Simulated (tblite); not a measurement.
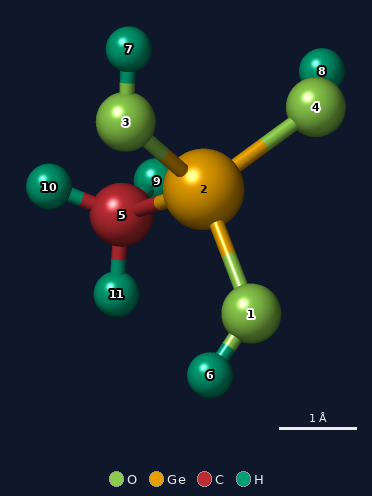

*The starting structure (ball-and-stick view, seen at an oblique angle; atoms are numbered from 1 in the order of the input). Sticks mark near contacts.*

Bond lengths as drawn: C–Ge 1.92 Å, C–H 1.02 to 1.06 Å, Ge–O 1.87 Å and H–O 0.95 to 0.97 Å.

## Geometry relaxation, with input and output: CH6GeO3 (part 1 of 2)

System: CH6GeO3, SMILES [CH3][Ge]([OH])([OH])[OH].
Method: GFN2-xTB geometry optimisation, gas phase (tblite 0.8.0).

Input
```
{"job": {"kind": "relax", "xc": "GFN2-xTB", "basis": "xTB"}, "charge": 0, "multiplicity": 1}
O      1.259314    -2.381052    -1.584444
Ge     0.859076    -0.576139    -1.322791
O      1.837580     0.461833    -2.524258
O     -0.968700    -0.304206    -1.629331
C      1.286220    -0.073205     0.480084
H      2.068964    -2.819478    -1.271167
H      1.494945     1.217389    -3.012742
H     -1.537636     0.195400    -1.055043
H      0.413556     0.215625     0.969616
H      1.976930     0.682744     0.478144
H      1.684760    -0.892543     1.014314
```

The first line tells a small driver script what to run in tblite; the rest is the geometry in Å.

Hardware: 1 CPU thread, shared host.

Launched with:
```bash
OMP_NUM_THREADS=1 python <driver script> task.json out
```

The program's output
```
step      E/eV     max force
  0    -526.94828    2.400
  1    -527.16614    1.100
  2    -527.31564    0.939
  3    -527.39250    0.914
  4    -527.48956    1.462
  5    -527.57945    1.304
  6    -527.64050    0.521
  7    -527.65054    0.351
  8    -527.65809    0.345
  9    -527.66875    0.395
 10    -527.67489    0.236
 11    -527.67860    0.168
 12    -527.68109    0.165
 13    -527.68500    0.335
 14    -527.69288    0.534
 15    -527.70528    0.678
 16    -527.71931    0.537
 17    -527.73689    0.332
 18    -527.72603    1.229
 19    -527.74784    0.249
 20    -527.75320    0.171
 21    -527.76054    0.940
 22    -527.76946    0.177
 23    -527.77427    0.206
 24    -527.74700    1.721
 25    -527.78774    0.194
 26    -527.79461    0.148
 27    -527.77181    1.534
 28    -527.80548    0.117
 29    -527.80964    0.105
 30    -527.81363    0.536
 31    -527.81674    0.218
 32    -527.81964    0.125
 33    -527.82940    0.191
 34    -527.83456    0.374
 35    -527.83789    0.117
 36    -527.83953    0.125
 37    -527.84162    0.095
 38    -527.84288    0.082
 39    -527.84375    0.054
 40    -527.84400    0.050
 41    -527.84422    0.052
 42    -527.84451    0.053
 43    -527.84498    0.074
 44    -527.84562    0.079
 45    -527.84630    0.056
 46    -527.84684    0.065
 47    -527.84729    0.062
 48    -527.84775    0.070
 49    -527.84819    0.060
 50    -527.84853    0.039
 51    -527.84870    0.071
 52    -527.84881    0.032
 53    -527.84892    0.029
 54    -527.84915    0.025
 55    -527.84931    0.024
 56    -527.84954    0.036
 57    -527.84975    0.042
 58    -527.85004    0.046
 59    -527.85037    0.043
 60    -527.85069    0.044
 61    -527.85095    0.048
 62    -527.85121    0.050
 63    -527.85155    0.072
 64    -527.85203    0.049
 65    -527.85237    0.167
 66    -527.85281    0.046
 67    -527.85308    0.046
 68    -527.85329    0.083
 69    -527.85344    0.072
 70    -527.85370    0.036
 71    -527.85397    0.094
 72    -527.85410    0.060
 73    -527.85420    0.021
 74    -527.85423    0.023
 75    -527.85429    0.032
 76    -527.85436    0.023
 77    -527.85441    0.025
 78    -527.85445    0.022
 79    -527.85451    0.020
 80    -527.85457    0.028
 81    -527.85463    0.028
 82    -527.85469    0.023
 83    -527.85475    0.023
 84    -527.85484    0.032
 85    -527.85496    0.045
 86    -527.85512    0.050
 87    -527.85530    0.039
 88    -527.85547    0.039
 89    -527.85561    0.025
 90    -527.85572    0.031
 91    -527.85581    0.031
 92    -527.85590    0.044
 93    -527.85610    0.049
 94    -527.85653    0.102
 95    -527.85747    0.143
 96    -527.85905    0.176
 97    -527.84870    0.516
 98    -527.86128    0.089
 99    -527.86205    0.134
100    -527.86308    0.107
101    -527.86375    0.135
102    -527.86506    0.098
103    -527.86629    0.133
104    -527.86719    0.092
105    -527.86738    0.133
106    -527.86794    0.106
107    -527.86845    0.062
108    -527.86885    0.053
109    -527.86942    0.059
110    -527.86955    0.060
111    -527.86972    0.051
112    -527.87003    0.045
113    -527.87017    0.057
114    -527.87034    0.042
115    -527.87058    0.048
116    -527.87076    0.056
117    -527.87116    0.063
118    -527.87176    0.061
119    -527.87231    0.047
120    -527.87194    0.104
121    -527.87255    0.041
122    -527.87263    0.035
123    -527.87290    0.031
124    -527.87304    0.031
125    -527.87329    0.035
126    -527.87348    0.037
127    -527.87378    0.051
128    -527.87410    0.054
129    -527.87442    0.044
130    -527.87457    0.084
131    -527.87488    0.040
132    -527.87509    0.063
133    -527.87550    0.056
134    -527.87577    0.048
135    -527.87601    0.049
136    -527.87618    0.033
137    -527.87628    0.027
138    -527.87639    0.036
139    -527.87644    0.027
140    -527.87651    0.027
141    -527.87659    0.028
142    -527.87666    0.026
143    -527.87671    0.032
144    -527.87675    0.020
145    -527.87679    0.016
146    -527.87684    0.019
147    -527.87686    0.022
148    -527.87689    0.017
149    -527.87691    0.014
150    -527.87693    0.011
151    -527.87694    0.009
152    -527.87694    0.011
153    -527.87695    0.004
```

Trajectory as extended XYZ (Å, eV, eV/Å), 27 frames, from step=0 to step=153
```
11
Properties=species:S:1:pos:R:3:forces:R:3 step=0 energy=-526.94828
O     1.2593   -2.3811   -1.5844   -0.2120   0.9920   0.0670
Ge    0.8591   -0.5761   -1.3228   -0.5410  -0.5000  -1.8510
O     1.8376    0.4618   -2.5243   -0.5540  -0.7040   0.6360
O    -0.9687   -0.3042   -1.6293    1.4780  -0.5850  -0.5370
C     1.2862   -0.0732    0.4801   -0.3010  -1.1130  -0.0830
H     2.0690   -2.8195   -1.2712   -0.5680   0.8300  -0.2160
H     1.4949    1.2174   -3.0127   -0.2140  -0.5010   0.3490
H    -1.5376    0.1954   -1.0550    0.2590   0.0510   0.3160
H     0.4136    0.2156    0.9696   -1.3520   0.6210   0.7930
H     1.9769    0.6827    0.4781    1.5440   1.8360   0.0390
H     1.6848   -0.8925    1.0143    0.4620  -0.9260   0.4860
11
Properties=species:S:1:pos:R:3:forces:R:3 step=6 energy=-527.64050
O     1.1631   -2.2369   -1.6447   -0.1190  -0.2670  -0.1300
Ge    0.8372   -0.5808   -1.3439    0.0390   0.0910   0.2600
O     1.7599    0.3278   -2.4757    0.4500  -0.0250  -0.2610
O    -0.8318   -0.3556   -1.7235   -0.1340   0.0000  -0.2150
C     1.2920   -0.0718    0.5092   -0.0720  -0.1130  -0.0670
H     1.9694   -2.6224   -1.3140    0.0670   0.0570  -0.0570
H     1.4362    1.0971   -2.9298   -0.1990   0.0380   0.0050
H    -1.3591    0.1082   -1.0818   -0.1380  -0.0150   0.0710
H     0.3920    0.2541    1.0136    0.0180   0.0420   0.2130
H     2.0094    0.7351    0.5006    0.1000   0.0590   0.1060
H     1.7068   -0.9284    1.0324   -0.0120   0.1330   0.0760
11
Properties=species:S:1:pos:R:3:forces:R:3 step=12 energy=-527.68109
O     1.1301   -2.2543   -1.6606   -0.0040  -0.0030   0.0740
Ge    0.8454   -0.5773   -1.3515    0.0210   0.0480   0.1570
O     1.8148    0.3085   -2.5090   -0.0620  -0.0430   0.0480
O    -0.8301   -0.3388   -1.7602    0.0760   0.1330  -0.0480
C     1.2880   -0.0617    0.5254   -0.0020  -0.0370  -0.0430
H     1.9668   -2.5872   -1.3460    0.0540  -0.0670  -0.1110
H     1.3946    1.0660   -2.9083    0.0040  -0.0070  -0.0460
H    -1.3647    0.0774   -1.0887   -0.0920  -0.0700  -0.0160
H     0.4026    0.2666    1.0612    0.0390   0.0120  -0.0170
H     2.0188    0.7387    0.5256   -0.0170   0.0080   0.0110
H     1.7088   -0.9116    1.0545   -0.0170   0.0260  -0.0090
11
Properties=species:S:1:pos:R:3:forces:R:3 step=18 energy=-527.72603
O     1.0894   -2.2722   -1.5458    0.4150  -0.1600   0.0750
Ge    0.8606   -0.5563   -1.2854   -0.0520  -0.0040  -0.4310
O     1.8240    0.2421   -2.5018   -0.0060   0.1760   0.0360
O    -0.7381   -0.0757   -1.8231   -0.7770  -0.1390   0.9430
C     1.2968   -0.0396    0.5671    0.1090   0.2330   0.3750
H     2.0014   -2.5994   -1.5887   -0.6450   0.3480  -0.0160
H     1.3359    0.9571   -2.9166    0.1740  -0.1640   0.0170
H    -1.4764   -0.1223   -1.1799    0.8300  -0.0750  -0.7530
H     0.4428    0.3132    1.1348   -0.1680  -0.0350  -0.1300
H     2.0284    0.7634    0.5791    0.0410  -0.0740  -0.1160
H     1.7101   -0.8838    1.1029    0.0800  -0.1070   0.0010
11
Properties=species:S:1:pos:R:3:forces:R:3 step=24 energy=-527.74700
O     1.0313   -2.2711   -1.4539    0.9510  -0.0650  -0.3430
Ge    0.8686   -0.5258   -1.2559   -0.1050  -0.0140   0.0240
O     1.8600    0.2271   -2.4665    0.0880   0.1250  -0.0910
O    -0.7129    0.0358   -1.7831   -1.1670  -0.7370   1.0290
C     1.3148   -0.0157    0.6194   -0.0410  -0.0760  -0.2890
H     1.9356   -2.5171   -1.7460   -1.0620   0.2270   0.2870
H     1.3523    0.8787   -2.9535    0.1530  -0.0750   0.0040
H    -1.4811   -0.3070   -1.2575    1.1410   0.4940  -0.8700
H     0.4171    0.3296    1.1264    0.2070  -0.0080   0.0480
H     2.0596    0.7722    0.5840   -0.0840   0.0090   0.1410
H     1.7296   -0.8804    1.1290   -0.0810   0.1200   0.0610
11
Properties=species:S:1:pos:R:3:forces:R:3 step=30 energy=-527.81363
O     1.0093   -2.2473   -1.4423    0.2970  -0.0210  -0.2150
Ge    0.8694   -0.5129   -1.2557   -0.0280   0.0300  -0.0090
O     1.8901    0.2467   -2.4476   -0.0780   0.0290  -0.0530
O    -0.7230    0.0079   -1.7355   -0.4580  -0.1790   0.2120
C     1.3177   -0.0193    0.5974    0.0400   0.0680   0.0960
H     1.8827   -2.4867   -1.7643   -0.2850  -0.0730   0.0600
H     1.3971    0.8689   -2.9842    0.1200  -0.0580   0.0280
H    -1.4776   -0.3596   -1.2617    0.3840   0.1040  -0.2420
H     0.4252    0.3250    1.1076    0.0450   0.0590   0.0750
H     2.0586    0.7701    0.5924   -0.0090   0.0840   0.0540
H     1.7254   -0.8664    1.1363   -0.0280  -0.0440  -0.0060
11
Properties=species:S:1:pos:R:3:forces:R:3 step=36 energy=-527.83953
O     0.9772   -2.2070   -1.4583   -0.0630  -0.0350  -0.0130
Ge    0.8619   -0.4743   -1.2388    0.0230  -0.0190   0.0210
O     1.9186    0.2445   -2.4243   -0.0260   0.0060   0.0230
O    -0.7600    0.0105   -1.6946    0.1240   0.0110   0.0020
C     1.3347    0.0086    0.6221   -0.0730   0.0360   0.0050
H     1.7982   -2.4892   -1.8534    0.0170  -0.0450  -0.0220
H     1.4724    0.8290   -3.0322   -0.0090   0.0560  -0.0370
H    -1.4598   -0.4997   -1.2964   -0.0340  -0.0500  -0.0110
H     0.4459    0.3570    1.1339   -0.0490   0.0390   0.0780
H     2.0686    0.8061    0.6338    0.0460  -0.0720   0.0040
H     1.7173   -0.8592    1.1505    0.0440   0.0740  -0.0490
11
Properties=species:S:1:pos:R:3:forces:R:3 step=42 energy=-527.84451
O     0.9649   -2.2077   -1.4657    0.0010  -0.0240  -0.0080
Ge    0.8645   -0.4743   -1.2325    0.0290   0.0370   0.0000
O     1.9189    0.2526   -2.4182   -0.0090  -0.0010   0.0210
O    -0.7541    0.0069   -1.6804   -0.0400  -0.0090  -0.0030
C     1.3275    0.0209    0.6290    0.0190  -0.0070   0.0040
H     1.7767   -2.5014   -1.8734   -0.0190  -0.0140   0.0060
H     1.4855    0.8304   -3.0431   -0.0240   0.0060   0.0330
H    -1.4538   -0.5315   -1.3161    0.0340   0.0010  -0.0410
H     0.4459    0.3727    1.1546    0.0130   0.0090  -0.0100
H     2.0773    0.8029    0.6399   -0.0010   0.0150  -0.0260
H     1.7217   -0.8453    1.1481   -0.0020  -0.0140   0.0230
11
Properties=species:S:1:pos:R:3:forces:R:3 step=48 energy=-527.84775
O     0.9428   -2.2129   -1.4671    0.0390   0.0410   0.0000
Ge    0.8710   -0.4743   -1.2202   -0.0440  -0.0470  -0.0280
O     1.9205    0.2693   -2.3984    0.0030   0.0020  -0.0040
O    -0.7449    0.0079   -1.6820   -0.0220   0.0000   0.0210
C     1.3370    0.0259    0.6381    0.0060   0.0120  -0.0150
H     1.7408   -2.5205   -1.8921   -0.0210   0.0000   0.0190
H     1.4669    0.8370   -3.0192    0.0050  -0.0030   0.0260
H    -1.4343   -0.5736   -1.3695   -0.0090  -0.0010  -0.0280
H     0.4619    0.3956    1.1627    0.0060  -0.0060  -0.0250
H     2.0875    0.8081    0.6206    0.0210  -0.0300   0.0340
H     1.7257   -0.8361    1.1693    0.0160   0.0310   0.0000
11
Properties=species:S:1:pos:R:3:forces:R:3 step=54 energy=-527.84915
O     0.9344   -2.2093   -1.4664   -0.0060  -0.0150   0.0050
Ge    0.8681   -0.4748   -1.2172   -0.0040  -0.0040   0.0110
O     1.9221    0.2774   -2.3862   -0.0070  -0.0160  -0.0110
O    -0.7503    0.0055   -1.6727   -0.0150   0.0060   0.0110
C     1.3445    0.0304    0.6371    0.0010   0.0020   0.0020
H     1.7210   -2.5335   -1.8984    0.0160   0.0170   0.0100
H     1.4690    0.8445   -3.0071    0.0020   0.0140   0.0040
H    -1.4355   -0.6013   -1.4015    0.0050   0.0000  -0.0190
H     0.4703    0.4072    1.1569   -0.0020   0.0060  -0.0010
H     2.1008    0.8066    0.6203    0.0130  -0.0030  -0.0010
H     1.7306   -0.8264    1.1777   -0.0020  -0.0080  -0.0100
11
Properties=species:S:1:pos:R:3:forces:R:3 step=60 energy=-527.85069
O     0.9271   -2.2207   -1.4638    0.0150   0.0230   0.0010
Ge    0.8599   -0.4856   -1.2132   -0.0030   0.0380  -0.0170
O     1.9073    0.2620   -2.3930    0.0010  -0.0120  -0.0230
O    -0.7561    0.0091   -1.6642   -0.0110  -0.0040   0.0160
C     1.3558    0.0334    0.6337   -0.0150  -0.0110  -0.0060
H     1.7312   -2.5308   -1.8744   -0.0060  -0.0010   0.0120
H     1.4598    0.8755   -2.9727    0.0110   0.0020   0.0100
H    -1.4488   -0.6122   -1.4509    0.0240  -0.0110   0.0010
H     0.4848    0.4240    1.1485    0.0100   0.0020   0.0240
H     2.1237    0.7991    0.6166   -0.0140  -0.0240  -0.0340
H     1.7304   -0.8275    1.1757   -0.0110  -0.0010   0.0150
11
Properties=species:S:1:pos:R:3:forces:R:3 step=66 energy=-527.85281
O     0.9153   -2.2095   -1.4625   -0.0010  -0.0360   0.0050
Ge    0.8481   -0.4780   -1.2137   -0.0050  -0.0430  -0.0150
O     1.8961    0.2404   -2.4141   -0.0180   0.0240   0.0120
O    -0.7752    0.0074   -1.6404   -0.0010   0.0440  -0.0100
C     1.3589    0.0336    0.6306    0.0130   0.0160  -0.0030
H     1.7307   -2.5276   -1.8437   -0.0060   0.0080   0.0050
H     1.4772    0.9170   -2.9420    0.0100   0.0040   0.0060
H    -1.4479   -0.6542   -1.4989    0.0090  -0.0290   0.0120
H     0.5066    0.4495    1.1564    0.0020   0.0100  -0.0150
H     2.1458    0.7782    0.5924    0.0070   0.0040   0.0220
H     1.7194   -0.8304    1.1782   -0.0100  -0.0040  -0.0200
```

Time and hardware: the GFN2-xTB geometry optimisation behind this (11 atoms in its input) took 1.4 s (wall time) on one thread of Intel Xeon 6975P-C. The machine was shared with other jobs.
